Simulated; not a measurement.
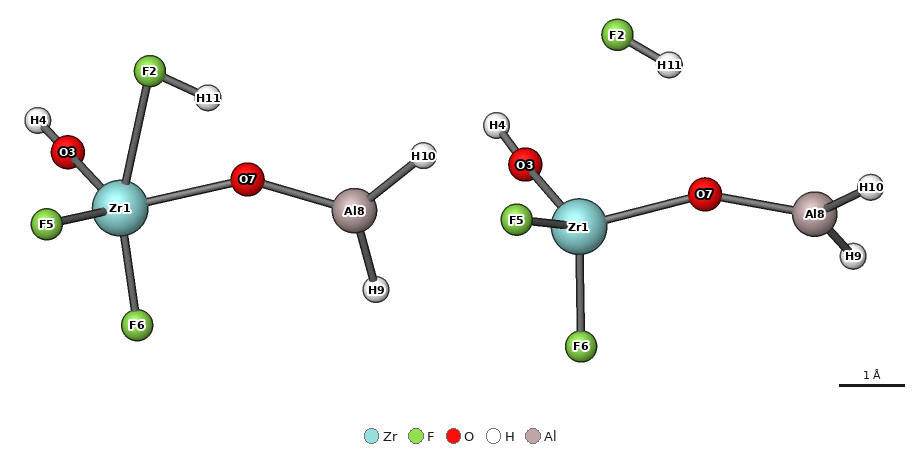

Two geometries of ZrAlH₄O₂F₃, drawn at one scale. One is the start of a relaxation, the other its converged end. A ball-and-stick model, seen at a tilt.

Computed with RKS B3LYP-D4/def2-SVP. Settings: no spin polarisation; force threshold 0.03 eV/Å; at most 50 steps.

Which of the two is the end point?

Answer. The left one is the relaxed one. The run was meant to prepare an end point of a later path (reaction) calculation, from a guessed geometry; whether the relaxed structure still is that end point isn't judged here. Over 19 geometry steps the energy falls by 8.50 kcal/mol. Largest force component: 0.99 eV/Å at the start, 0.027 eV/Å at the end. The largest moves after the best rigid fit, 0.70 Å, are those of H9 and H10. Largest moves by element: H 0.70 Å, F 0.58 Å, Zr 0.30 Å, O 0.26 Å, Al 0.06 Å. Among the contacts that change: Zr1–F2 3.170 → 2.380 Å, O7–H11 2.202 → 1.502 Å, Zr1–H11 3.034 → 2.341 Å, F2–H11 0.929 → 0.997 Å. New bonds form, among them: Zr1–F2 (3.17 → 2.38 Å). Bond angles that change, for instance: F6–Zr1–O7 104.8° → 96.8°, F5–Zr1–O7 110.7° → 118.4°, Zr1–O7–Al8 153.4° → 147.7°. Among other motions, groups turn about O7–Al8 by about 30°. Cost: 66 s on 4 threads of Arm Neoverse V1, with other jobs on the host, peak memory 0.43 GiB.

Limits of the set-up: the start holds two separate molecules, 2.2 Å apart at their closest, whose relative position is a soft coordinate.
